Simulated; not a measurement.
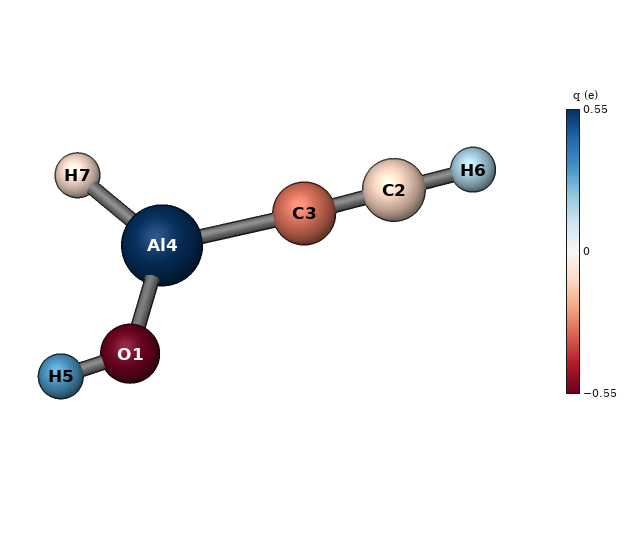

Atoms are coloured by their Mulliken charges. The geometry was computed by an optimisation with PBE0-D4/def2-TZVP. No frequency run is at hand to confirm it as a minimum. Method: RKS PBE0-D4/def2-TZVP.

> Which atom carries the highest charge (most positive or least negative)?

Al4 (0.55 e).

> And the lowest?

O1 (−0.54 e).

List the Mulliken charges.

```tsv
atom	value (e)
O1	−0.54
C2	−0.11
C3	−0.30
Al4	0.55
H5	0.32
H6	0.18
H7	−0.09
```

Mulliken values depend strongly on the basis set and can even reverse the polarity of a bond.

Cost: the PBE0-D4/def2-TZVP run behind this (7 atoms in its input) took 1.7 min of wall time on 2 threads of Intel Xeon 6975P-C. The host was shared, and the program was a development build.
